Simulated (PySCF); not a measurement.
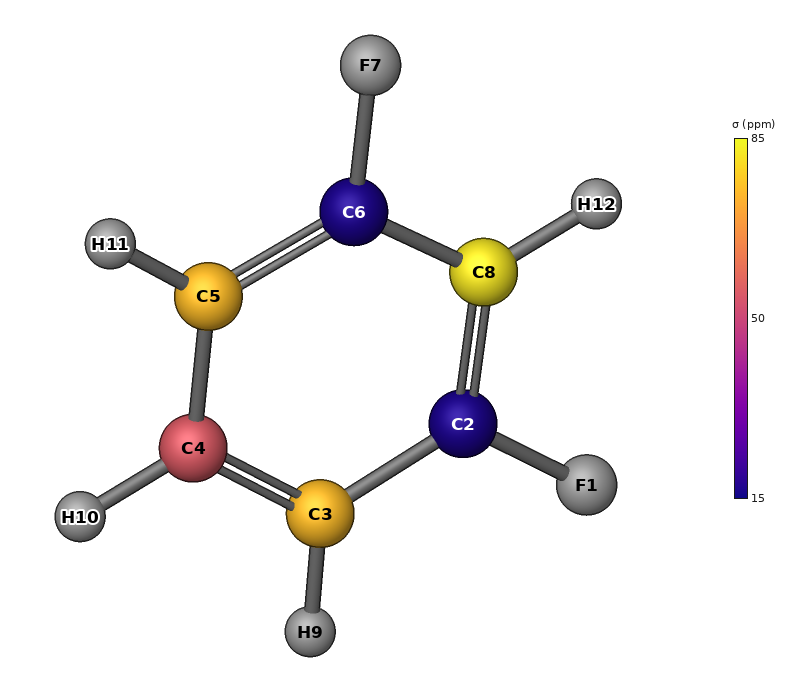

Atoms are coloured by their isotropic NMR shieldings (C only, the others grey). The geometry was computed by an optimisation with PBE0-D3(BJ)/def2-TZVP. No frequency run is at hand to confirm it as a minimum. Level of theory: GIAO KT3/pcSseg-2 NMR shielding, non-relativistic, gas phase (PySCF 2.14.0).

List the isotropic NMR shieldings of the C atoms.

```
atom  σ (ppm)
  C2     16.8
  C3     75.1
  C4     55.3
  C5     75.1
  C6     16.8
  C8     82.0
```

A run of the KT3/pcSseg-2 NMR shielding calculation behind this (12 atoms in its input) took 66 s of wall time on 2 threads of Intel Xeon Platinum 8259CL, with a peak memory of 1.7 GiB. The host was shared, so the time is rough.
